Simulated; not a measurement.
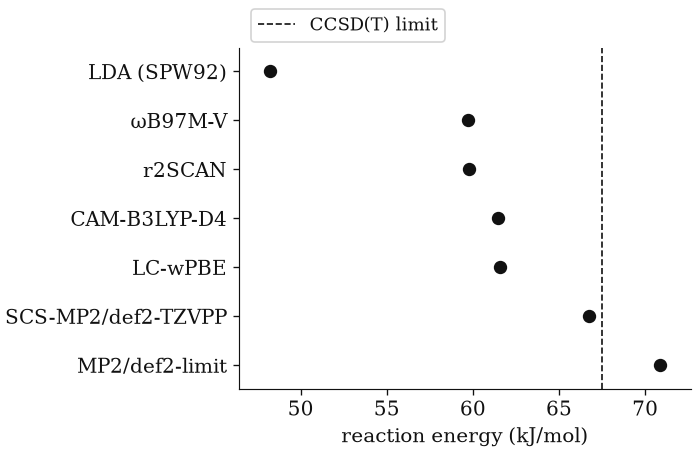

Electronic reaction energy of CH₆OSeSn (C[O][SnH2][SeH]) + C₂H₄ClI (CC(Cl)I) → CH₆SeSn ([CH3][SnH2][SeH]) + C₂H₄ClIO (COC(Cl)I) (SMILES in brackets) at several levels (functionals in def2-TZVPP unless a basis is named), isolated molecules at PBE0-D4 triple-zeta geometries, minima by their frequencies, no zero-point or thermal terms. The line is frozen-core CCSD(T) at the basis limit (MP2 extrapolated from triple and quadruple zeta, plus CCSD(T) less MP2 in a smaller set). No dispersion term is added to r2SCAN and LC-wPBE. The distance of SCS-MP2/def2-TZVPP to the limit includes basis error. Core potentials past Kr. The limit lies 6.1 kJ/mol from CCSD(T)/def2-TZVPP, so the line itself is uncertain by a part of that.

Q: What range do the values span, the line included?

A: From 48.2 kJ/mol (LDA (SPW92)) to 70.8 kJ/mol (MP2/def2-limit).

Q: Give the values.

A:
| level | kJ/mol | less CCSD(T) limit |
| --- | --- | --- |
| LDA (SPW92) | 48.2 | −19.3 |
| ωB97M-V | 59.7 | −7.8 |
| r2SCAN | 59.8 | −7.7 |
| CAM-B3LYP-D4 | 61.4 | −6.1 |
| LC-wPBE | 61.6 | −5.9 |
| SCS-MP2/def2-TZVPP | 66.7 | −0.7 |
| MP2/def2-limit | 70.8 | 3.4 |
| CCSD(T) limit | 67.5 | 0.0 |

Note: no scalar relativity up to krypton; outer-core shells are correlated without core-valence functions, which makes the correlated values less sure; spin-orbit coupling is left out, and with Sn and I it can shift these values; one conformer of each flexible molecule.
